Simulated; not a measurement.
# Simulated STM of Ni(111)-(√3×√3)R30°-H, hcp site, part 2 of 3

Wanted: filled- and empty-state images of Ni(111)-(√3×√3)R30°-H, hcp site.

Plane-wave DFT, PBE-D3(BJ), built-in PAW (the session's first sound run).

So far: The starting structure; Relaxation.

## Step 2: Relaxation (continued)

Site moment by atom:

| atom | site moment (μB) |
| --- | --- |
| Ni1 | 0.708 |
| Ni2 | 0.708 |
| Ni3 | 0.708 |
| Ni4 | 0.717 |
| Ni5 | 0.717 |
| Ni6 | 0.717 |
| Ni7 | 0.677 |
| Ni8 | 0.677 |
| Ni9 | 0.712 |
| Ni10 | 0.493 |
| Ni11 | 0.493 |
| Ni12 | 0.493 |
| H13 | -0.007 |

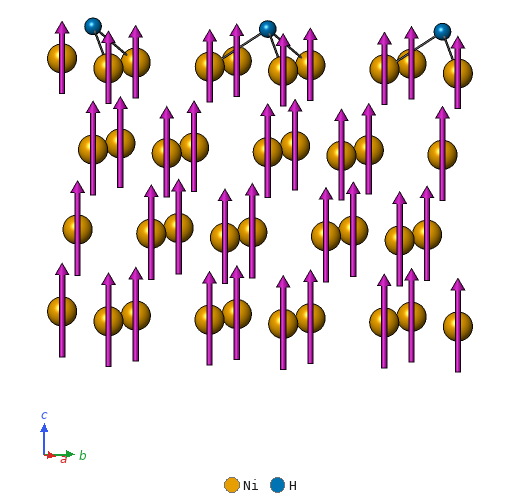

Site moment as arrows, the longest 0.717 μB. Up and down stand for the sign. Arrows give size and sign along the axis of quantisation, drawn up and down the page. Bonds to atoms that aren't drawn are left out. 1×2×1 cells are drawn. Some periodic images of atoms are drawn too.

The relaxation took 4 steps and lowered the energy by 0.17 eV; the largest force on the free atoms ends at 0.012 eV/Å.

The work function of the upper face is 5.13 eV.

## Step 3: Images and spectra

This step: plane-wave DFT, PBE-D3(BJ), built-in PAW; Tersoff-Hamann images.

In the Tersoff-Hamann model the current follows the density of the states between the Fermi level and the bias, at the tip's place. That density is a faint tail, so the mesh is dense, empty bands are added and converged tightly, and narrow windows give the spectrum.

File input.yaml:

```yaml
crystal:
  lattice:
    - [4.3111019473, 0.0, 0.0]
    - [2.1555509736, 3.7335238047, 0.0]
    - [0.0, 0.0, 23.7552513246]
  atoms:
    - { symbol: Ni, position: [-1.7e-09, 0.0, 0.3578156208], spin: 0.7 }
    - { symbol: Ni, position: [0.333333335, 0.3333333317, 0.3578156208], spin: 0.7 }
    - { symbol: Ni, position: [0.6666666667, 0.6666666683, 0.3578156208], spin: 0.7 }
    - { symbol: Ni, position: [0.0, 0.6666666667, 0.4433660921], spin: 0.7 }
    - { symbol: Ni, position: [0.3333333333, 0.0, 0.4433660921], spin: 0.7 }
    - { symbol: Ni, position: [0.6666666667, 0.3333333333, 0.4433660921], spin: 0.7 }
    - { symbol: Ni, position: [0.0, 0.3333333333, 0.5274279493], spin: 0.7 }
    - { symbol: Ni, position: [0.3333333333, 0.6666666667, 0.5274279493], spin: 0.7 }
    - { symbol: Ni, position: [0.6666666667, 0.0, 0.5269459672], spin: 0.7 }
    - { symbol: Ni, position: [-0.0015480562, 0.0, 0.6118761632], spin: 0.7 }
    - { symbol: Ni, position: [0.3348813896, 0.3317852771, 0.6118761632], spin: 0.7 }
    - { symbol: Ni, position: [0.6666666667, 0.6682147229, 0.6118761632], spin: 0.7 }
    - { symbol: H, position: [0.6666666667, 1.0, 0.6506103313] }
magnetization:
  spin_polarized: true
kpoints:
  mp_grid: { grid: [18, 18, 1] }
hamiltonian:
  xc: pbe
  dispersion: d3bj
scf:
  occupations: { method: fermi_dirac, width: 0.05 }
  convergence: { dr2_threshold: 1.0e-09 }
  n_extra_bands: 26
efield:
  axis: 3
  dipole_correction: true
  ramp_position: 0.97
  ramp_width: 0.06
output:
  band_densities:
    - { e_range: [-0.2, 0] }
    - { e_range: [-0.7, 0] }
    - { e_range: [-1.5, 0] }
    - { e_range: [0, 0.2] }
    - { e_range: [0, 0.7] }
    - { e_range: [0, 1.5] }
    - { e_range: [-2.0, -1.8] }
    - { e_range: [-1.8, -1.6] }
    - { e_range: [-1.6, -1.4] }
    - { e_range: [-1.4, -1.2] }
    - { e_range: [-1.2, -1.0] }
    - { e_range: [-1.0, -0.8] }
    - { e_range: [-0.8, -0.6] }
    - { e_range: [-0.6, -0.4] }
    - { e_range: [-0.4, -0.2] }
    - { e_range: [0.2, 0.4] }
    - { e_range: [0.4, 0.6] }
    - { e_range: [0.6, 0.8] }
    - { e_range: [0.8, 1.0] }
    - { e_range: [1.0, 1.2] }
    - { e_range: [1.2, 1.4] }
    - { e_range: [1.4, 1.6] }
    - { e_range: [1.6, 1.8] }
    - { e_range: [1.8, 2.0] }
  band_residual_tolerance: 0.0001
  dos: { projected: true, e_range: [-5, 4] }
  write_potential: true
  write_density: true
  volumetric_format: npy
basis:
  ecutwfc: "600 eV"
```

Started as:

```sh
$ dft run input.yaml --threads 4 --pin off --max-ram 12288MiB --backend cpu --events-out ev --progress --plain --runs-dir out
```

Numbers of over 12 decimals in the logs are rounded to 6 here.

Log:

```text
Warning: the band count 135 (scf.n_extra_bands) hosts the net moment |M| = 8.4000 μB (N_el = 217) but caps the reachable moment at 2·n_bands − N_el = 53.0000 μB, below the 136 bands that the automatic rule leaves for it — a moment growing past the seed, or the majority channel's smearing tail, pins there with fewer empty majority states than that count leaves; raise or omit scf.n_extra_bands unless the cap is intended
[...]
Crystal: 13 atoms, lattice volume = 382.355 Å³
Basis set: ecut = 600 eV, 12833 PW (Γ)
Bands: 135, of which v1, the nominal top of the filled ones, is band 109 counted from 1 (108 counted from 0)
Symmetry: 6 space group operations
k-points: 37 of 324 (time reversal used)
[...]
Starting moments: Σ|m| = 8.4 μB on 12 of 13 sites
[...]
SCF iter   1: F=—  HF=-70082.833765 eV  |F-HF|=—  |Δ(HF+E_count)|=         —  Δρ=4.05e-2 (↑1.57e-2 ↓4.05e-2)  dr2=8.06e0  dr2_m=2.04e0  M=9.975 μB ∫|m|=10.535 μB  β_m=1.00  ethr=3.10e-3  p=0.000 e·Å  D=9.10e-8 V/Å  ΔV_dip=-0.00 eV  dr2_dipole=6.03e-2  V_vac-E_F(+/−)=7.20/7.20 eV  ⟨swp⟩=8.5  Hψ=54109  notcnv=0  defer=536
[...]
SCF iter  20: F=-70093.478779 eV  HF=-70093.478779 eV  |F-HF|=5.09e-10  |Δ(HF+E_count)|=  7.28e-11  Δρ=8.51e-8 (↑2.90e-8 ↓8.51e-8)  dr2=5.91e-11  dr2_m=3.57e-12  M=7.551 μB ∫|m|=8.711 μB  ethr=1.00e-12  p=-0.008 e·Å  D=-3.87e-3 V/Å  ΔV_dip=0.09 eV  dr2_dipole=1.07e-11  V_vac-E_F(+/−)=5.14/5.05 eV  ⟨swp⟩=16.3  Hψ=43586  notcnv=0
SCF 1 converged in 20 iterations: F = -70093.478779 eV  dr2 = 5.91e-11
[...]
SCF converged after 20 iterations
Magnetization: 7.5512 μB (112.2756 up, 104.7244 down)
Absolute magnetization: 8.7196 μB (∫|ρ↑−ρ↓|, with the PAW one-centre terms)
[...]
Per-site moments (μB) at R_I (Å): [(0.719060, 1.026719), (0.719060, 1.026719), (0.719060, 1.026719), (0.728150, 1.011014), (0.728150, 1.011014), (0.728150, 1.011014), (0.689853, 1.014844), (0.689853, 1.014844), (0.730920, 1.011014), (0.500890, 0.701564), (0.500890, 0.701564), (0.500890, 0.701564), (-0.00713019, 0.701564)]
Free energy (F): -70093.478779 eV
[...]
Internal energy: -70093.302774 eV  (E = F + TS)
E sigma→0 (E₀):  -70093.390777 eV
Entropy (-TS):   -0.176005 eV (-13.539 meV/atom)
Fermi energy:    2.947623 eV
Dipole field:    D = -0.003868 V/Å  (p = -0.008173 e·Å, saw-weighted, corrected)
Work function:   Φ+ = 5.1442 eV   Φ− = 5.0523 eV
[...]
--- Band table (eV; the first three rows and the last of 74) ---
  k-point 0 ↑: bands = [... 105 lower, 2.1752, 2.1752, 2.1771, 2.2259, 2.2259, 2.3365, 2.3365, 2.9104, ... 22 higher]
  k-point 1 ↑: bands = [... 105 lower, 2.1726, 2.1826, 2.1971, 2.2350, 2.2418, 2.3278, 2.3541, 3.0890, ... 22 higher]
  k-point 2 ↑: bands = [... 105 lower, 2.1801, 2.2061, 2.2328, 2.2638, 2.2928, 2.3279, 2.5565, 3.4408, ... 22 higher]
  k-point 36 ↓: bands = [... 105 lower, 2.8260, 2.8260, 2.8445, 2.9165, 2.9165, 2.9220, 3.1650, 3.1650, ... 22 higher]
--- Band densities, each state counted as filled ---
  window                                       electrons  max residual (eV)  cut levels
  e_range: [-0.2, 0]                 0.530864 + 3.561728             2.1e-6           0
  e_range: [-0.7, 0]                6.296296 + 11.922840             2.1e-6           0
  e_range: [-1.5, 0]               21.632716 + 23.935185             2.1e-6           0
  e_range: [0, 0.2]                  0.487654 + 4.598765             9.4e-6           0
  e_range: [0, 0.7]                  1.500000 + 8.030864             4.1e-5           0
  e_range: [0, 1.5]                  3.157407 + 9.987654             4.8e-5           0
  e_range: [-2, -1.8]                2.592593 + 2.913580             2.2e-6           0
  e_range: [-1.8, -1.6]              3.138889 + 3.759259             2.5e-6           0
  e_range: [-1.6, -1.4]              3.101852 + 4.487654             2.2e-6           0
  e_range: [-1.4, -1.2]              3.037037 + 3.009259             1.6e-6           0
  e_range: [-1.2, -1]                4.567901 + 2.185185             1.4e-6           0
  e_range: [-1, -0.8]                3.391975 + 3.342593             1.5e-6           0
  e_range: [-0.8, -0.6]              6.040123 + 3.037037             1.7e-6           0
  e_range: [-0.6, -0.4]              2.259259 + 3.737654             1.4e-6           0
  e_range: [-0.4, -0.2]              0.453704 + 2.805556             1.4e-6           0
  e_range: [0.2, 0.4]                0.490741 + 2.537037             7.9e-6           0
  e_range: [0.4, 0.6]                0.447531 + 0.703704             4.1e-5           0
  e_range: [0.6, 0.8]                0.296296 + 0.543210             3.7e-5           0
  e_range: [0.8, 1]                  0.425926 + 0.567901             4.8e-5           0
  e_range: [1, 1.2]                  0.370370 + 0.370370             4.1e-5           0
  e_range: [1.2, 1.4]                0.296296 + 0.500000             3.7e-5           0
  e_range: [1.4, 1.6]                0.398148 + 0.407407             3.3e-5           0
  e_range: [1.6, 1.8]                0.370370 + 0.453704             1.8e-5           0
  e_range: [1.8, 2]                  0.407407 + 0.296296             3.1e-5           0
```

Wall time 8.5 min (4 threads of Arm Neoverse V1, shared host); peak memory 6.7 GiB; 34 min of CPU time.

Numbers from this step:

```yaml
energy_at_zero_smearing: -70093.3908 eV
total_moment: 7.551 μB
work_function_upper_face: 5.144 eV
work_function_lower_face: 5.052 eV
dipole_along_the_normal: -0.008173 e·Å
decay_constant_at_minus_0p2_v: 1.277 Å⁻¹
decay_constant_at_minus_0p7_v: 1.289 Å⁻¹
decay_constant_at_minus_1p5_v: 1.311 Å⁻¹
decay_constant_at_plus_0p2_v: 1.224 Å⁻¹
decay_constant_at_plus_0p7_v: 1.210 Å⁻¹
decay_constant_at_plus_1p5_v: 1.167 Å⁻¹
step_between_the_vacuum_levels: 0.09189 eV
```

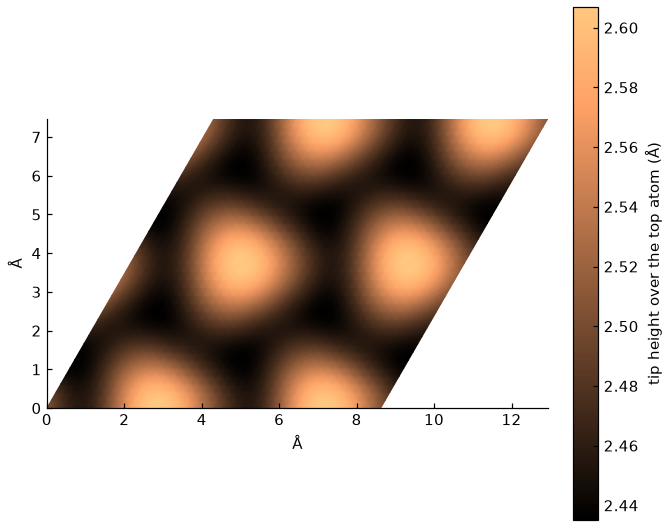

Tip height over the top atom over a1 and a2. Constant current at the density 7.208e-05 e/Å^3, sample bias +0.7 V. The cell is repeated, with its origin at the lower left corner.

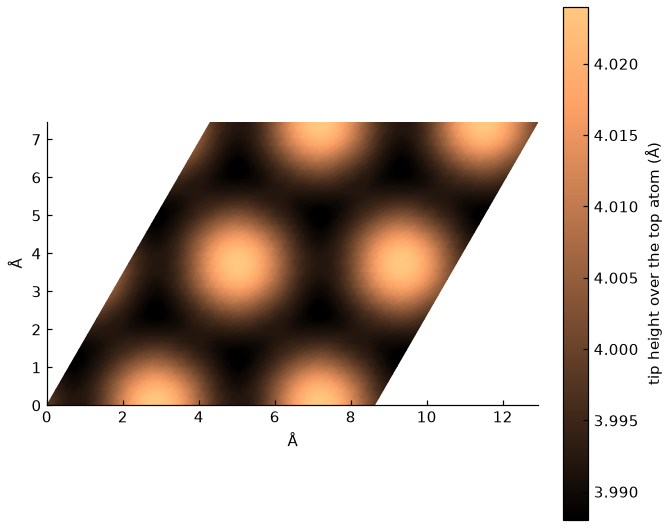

Tip height over the top atom over a1 and a2. Constant current at the density 5.725e-06 e/Å^3, sample bias +1.5 V. The cell is repeated, with its origin at the lower left corner.

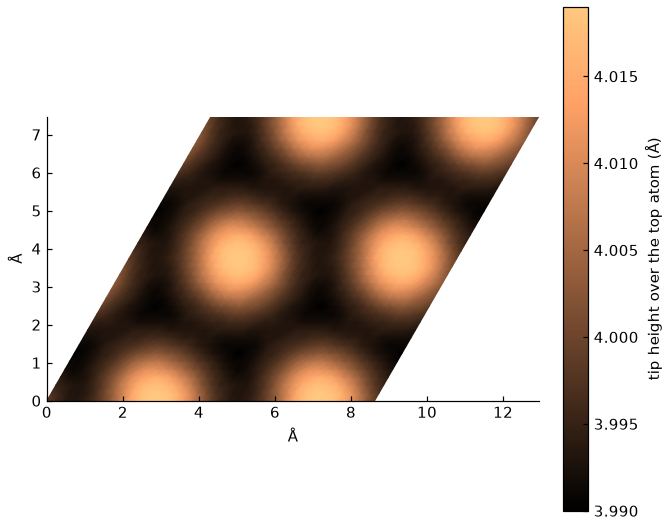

Tip height over the top atom over a1 and a2. Constant current at the density 5.667e-06 e/Å^3, sample bias +1.5 V, tip polarisation 0.4 along the up spin. The cell is repeated, with its origin at the lower left corner.

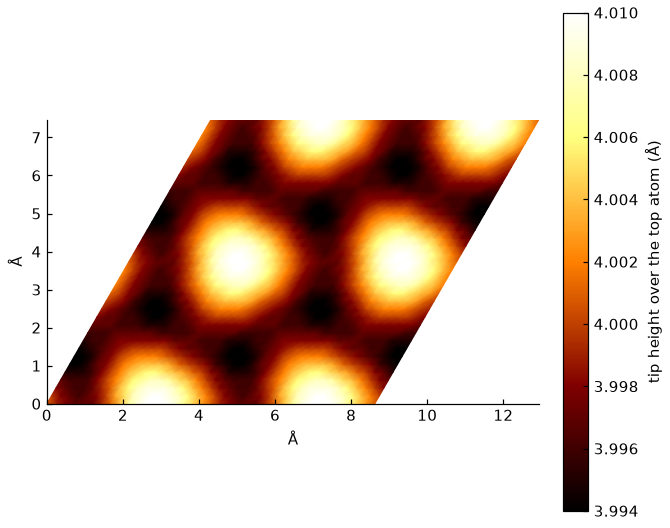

Tip height over the top atom over a1 and a2. Constant current at the density 2.791e-06 e/Å^3, sample bias -1.5 V, tip polarisation 0.4 along the up spin. The cell is repeated, with its origin at the lower left corner.

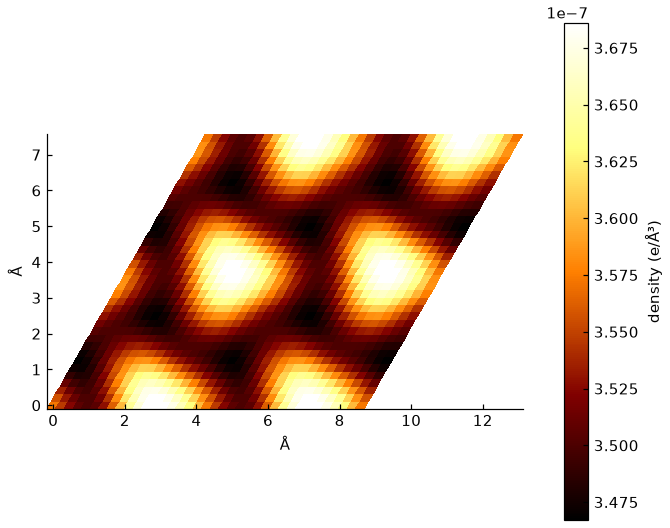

Density over a1 and a2. Constant height 4 Å over the top atom, sample bias -0.2 V. The cell is repeated, with its origin at the lower left corner.

Local density of states 4 A over the top atom against energy, zero at the Fermi level; values in e/(Å³ eV):

| energy (eV) | mean over the cell | over H (atom 13) | over Ni (atom 10) |
| --- | --- | --- | --- |
| -1.90 | 5.0e-7 | 3.9e-7 | 4.9e-7 |
| -1.70 | 1.4e-6 | 1.4e-6 | 1.4e-6 |
| -1.50 | 1.5e-6 | 1.5e-6 | 1.5e-6 |
| -1.30 | 2.3e-6 | 2.3e-6 | 2.3e-6 |
| -1.10 | 3.8e-6 | 3.7e-6 | 3.7e-6 |
| -0.90 | 1.6e-6 | 1.7e-6 | 1.6e-6 |
| -0.70 | 1.4e-6 | 1.4e-6 | 1.4e-6 |
| -0.50 | 1.4e-6 | 1.4e-6 | 1.4e-6 |
| -0.30 | 2.1e-6 | 2.2e-6 | 2.1e-6 |
| -0.10 | 1.8e-6 | 1.8e-6 | 1.8e-6 |
| 0.10 | 2.9e-6 | 3.1e-6 | 2.9e-6 |
| 0.30 | 3.1e-6 | 3.5e-6 | 3.1e-6 |
| 0.50 | 3.1e-6 | 3.5e-6 | 3.1e-6 |
| 0.70 | 3.5e-6 | 4.0e-6 | 3.5e-6 |
| 0.90 | 3.8e-6 | 4.1e-6 | 3.8e-6 |
| 1.10 | 3.9e-6 | 4.2e-6 | 3.9e-6 |
| 1.30 | 3.9e-6 | 3.8e-6 | 3.9e-6 |
| 1.50 | 7.1e-6 | 6.6e-6 | 7.1e-6 |
| 1.70 | 6.0e-6 | 5.5e-6 | 6.0e-6 |
| 1.90 | 1.1e-5 | 9.4e-6 | 1.1e-5 |

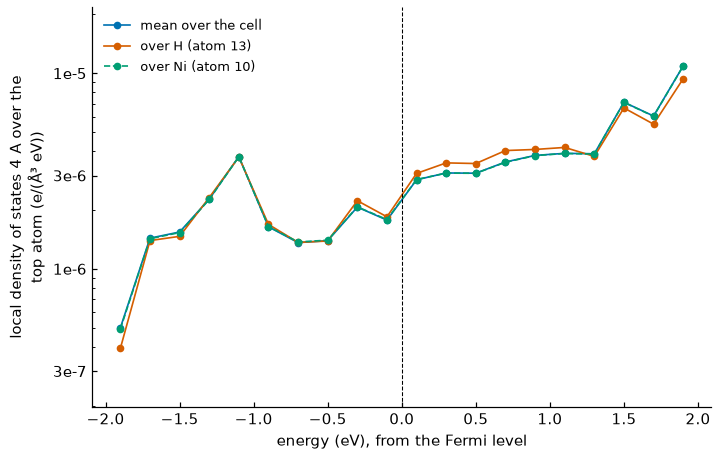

Local density of states 4 A over the top atom against energy.

The spin polarisation of the vacuum states at 4 A by energy, zero at the Fermi level:

| energy (eV) | mean over the cell | over H (atom 13) | over Ni (atom 10) |
| --- | --- | --- | --- |
| -1.90 | 0.136 | 0.257 | 0.136 |
| -1.70 | 0.638 | 0.722 | 0.642 |
| -1.50 | 0.456 | 0.509 | 0.461 |
| -1.30 | 0.0484 | 0.0660 | 0.0501 |
| -1.10 | -0.638 | -0.656 | -0.636 |
| -0.90 | -0.387 | -0.421 | -0.382 |
| -0.70 | -0.180 | -0.195 | -0.168 |
| -0.50 | -0.0772 | -0.0122 | -0.0775 |
| -0.30 | -0.0386 | 0.0567 | -0.0427 |
| -0.10 | 0.119 | 0.141 | 0.111 |
| 0.10 | -0.0482 | 0.0318 | -0.0524 |
| 0.30 | 0.181 | 0.144 | 0.179 |
| 0.50 | -0.181 | -0.181 | -0.182 |
| 0.70 | -0.388 | -0.338 | -0.389 |
| 0.90 | 0.118 | 0.122 | 0.119 |
| 1.10 | 0.346 | 0.334 | 0.346 |
| 1.30 | -0.484 | -0.602 | -0.486 |
| 1.50 | -0.0800 | -0.224 | -0.0795 |
| 1.70 | 0.448 | 0.488 | 0.450 |
| 1.90 | 0.230 | 0.339 | 0.230 |

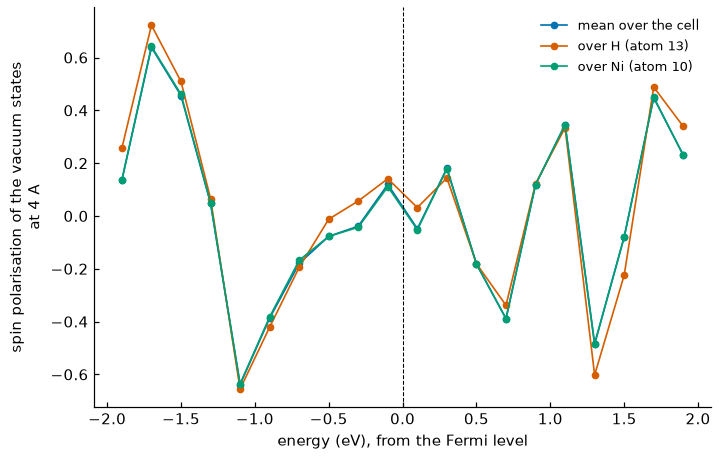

Spin polarisation of the vacuum states at 4 A against energy.

States from 0 to 1.5 eV. The planar mean of the window's density by height over the top atom:

| height over the top atom (Å) | planar mean of the window's density (e/Å³) |
| --- | --- |
| 1.50 | 0.00173 |
| 1.75 | 1.0e-3 |
| 2.00 | 5.7e-4 |
| 2.25 | 3.3e-4 |
| 2.50 | 1.9e-4 |
| 2.75 | 1.0e-4 |
| 3.00 | 5.9e-5 |
| 3.25 | 3.3e-5 |
| 3.50 | 1.8e-5 |
| 3.75 | 1.0e-5 |
| 4.00 | 5.7e-6 |
| 4.25 | 3.2e-6 |
| 4.50 | 1.8e-6 |
| 4.75 | 9.9e-7 |
| 5.00 | 5.6e-7 |
| 5.25 | 3.1e-7 |
| 5.50 | 1.7e-7 |
| 5.75 | 9.8e-8 |
| 6.00 | 5.6e-8 |
| 6.25 | 3.2e-8 |
| 6.50 | 1.8e-8 |
| 6.75 | 1.1e-8 |

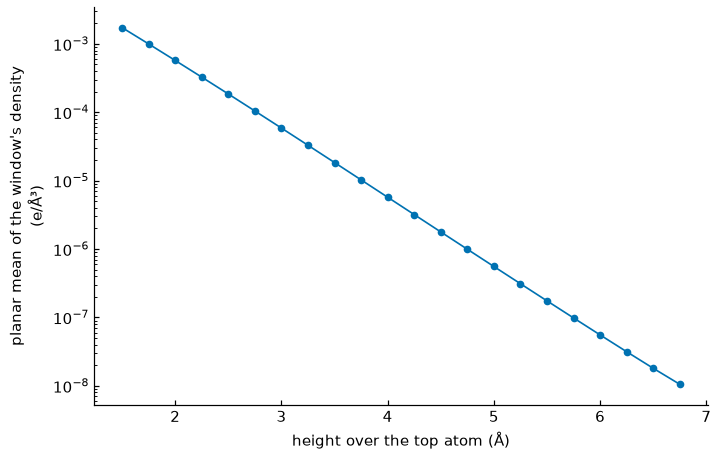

Planar mean of the window's density against height over the top atom.

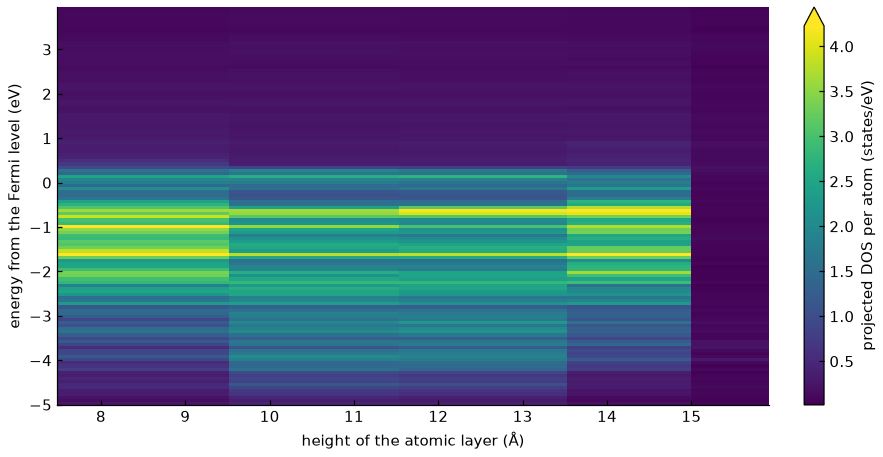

Projected DOS per atom over height of the atomic layer and energy from the Fermi level. Layers: Ni3 Ni3 Ni3 Ni3 H from below.

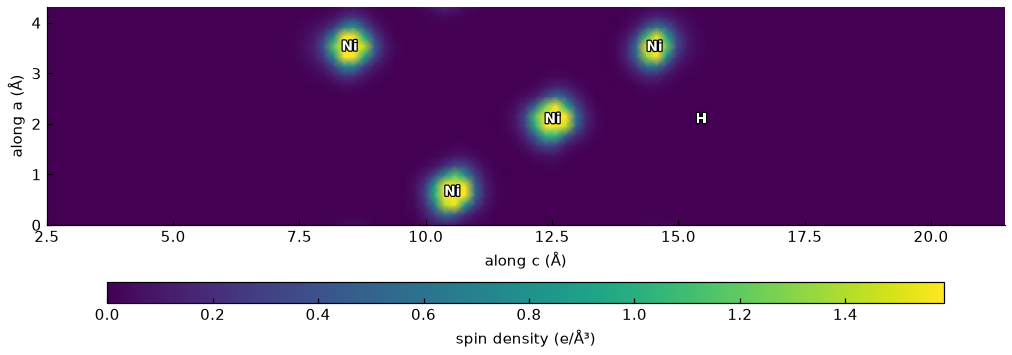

Spin density in the ca plane at fractional y = 0.000, with atoms of Ni and H within 0.2 Å of it. The map starts off the cell's origin, so that atoms lie inside it. The far vacuum is left out of the map.

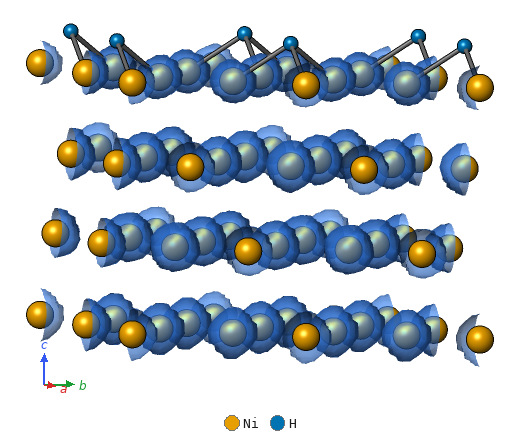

Surface of spin density = 0.23 e/Å³, which holds about 70 % of the integral of its size. 2×2×1 cells are drawn. Bonds to atoms that aren't drawn are left out.

[end of part 2 of 3]

[Logs are printed without paths, hosts, clocks, repeated set-up lines and the standing remarks that a program may print on its own settings, such as how far it seeks lower states.]

[Hosts, paths, dates, database ids (printed as entryN), source tags and the programs' standing remarks are cut or masked in the printed files.]
